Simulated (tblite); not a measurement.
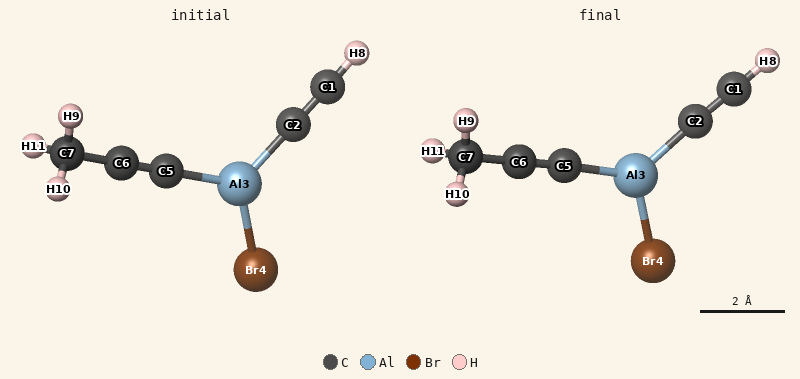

The structure of C5H4AlBr before (left) and after (right) a relaxation, at one scale.

Style: ball-and-stick. Shown at a tilt.

These are results of tblite, GFN2-xTB geometry optimisation, gas phase, not measurements. 

What changed between the two?

The atom that moves furthest after the best rigid fit is H8 (0.33 Å). Largest moves by element: H 0.33 Å, Br 0.30 Å, Al 0.22 Å, C 0.18 Å. Some distances before and after: Al3–Br4 2.363 → 2.264 Å, C7–H9 1.132 → 1.090 Å, Al3–C5 1.962 → 1.925 Å, C6–C7 1.470 → 1.444 Å. Among the angles between lasting bonds that change: C2–Al3–C5 121.5° → 128.2°, H9–C7–H10 104.7° → 109.0°, C2–Al3–Br4 118.7° → 115.1°. After 78 geometry steps the energy has fallen by 18.0 kJ/mol. The run took 0.81 s on 1 thread of Arm Neoverse N1 (shared host).
